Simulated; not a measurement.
# A look at 64SiO₂–36Na₂O (mol %) glass

A 64SiO₂–36Na₂O (mol %) glass at 2.54 g/cm³. The cell comes from a melt at 4000 K, run with the pair potential of Pedone and co-workers (2006) and cooled to 300 K at 10 K/ps. After that the atoms were relaxed with PBE in the fixed cell. The frame is the periodic cell; solids at its faces reach over the edge.

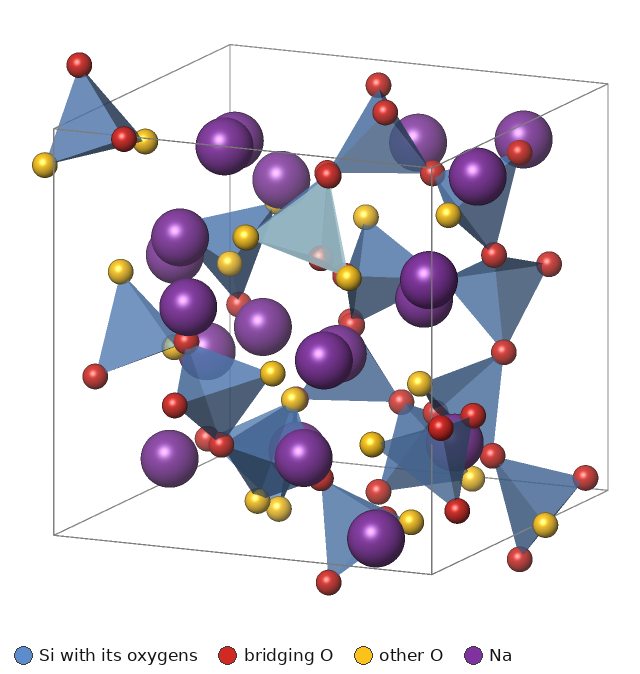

Each solid has a Si atom inside and that atom's oxygens at its corners. 26 of the 46 oxygens (red) bridge: they belong to two or more such atoms. The other 20 (yellow) don't. Neighbouring polyhedra share one corner each, never an edge.

Unless a measurement is named, the values are calculated.

Measured cost: 38 s on 4 threads of AMD EPYC 9R45 (Zen 5), shared host (relaxation of atoms, PBE, Na10Si9O23, 84 atoms, k-mesh 1×1×1, cutoff 420 eV).
